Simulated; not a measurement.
```xyz
4
charge 0, multiplicity 1
H     1.1968   -0.1267    0.9187
N     0.1940   -0.1167    0.7787
H    -0.1634   -0.9978    1.1269
H    -0.1818    0.6120    1.3728
```

Describe the molecule in this file.

The molecule is NH₃. This geometry has C3v symmetry. Coordination: 1 N trigonal pyramidal.

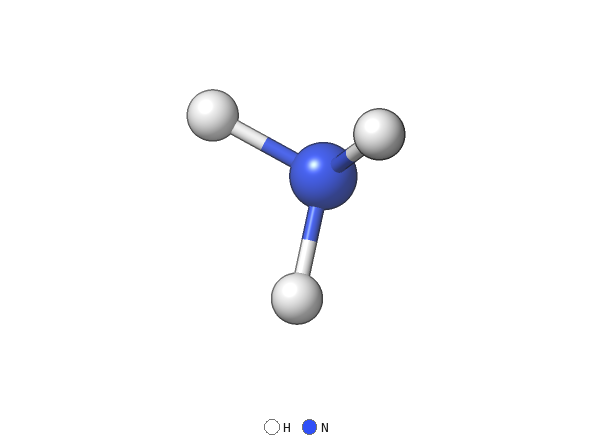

Figure made from data computed with an electronic-structure code.

Cost: the run behind this (4 atoms in its input) needed 0.3 s of wall time on 4 threads of Arm Neoverse V1. The host was shared, and the program was a development build.
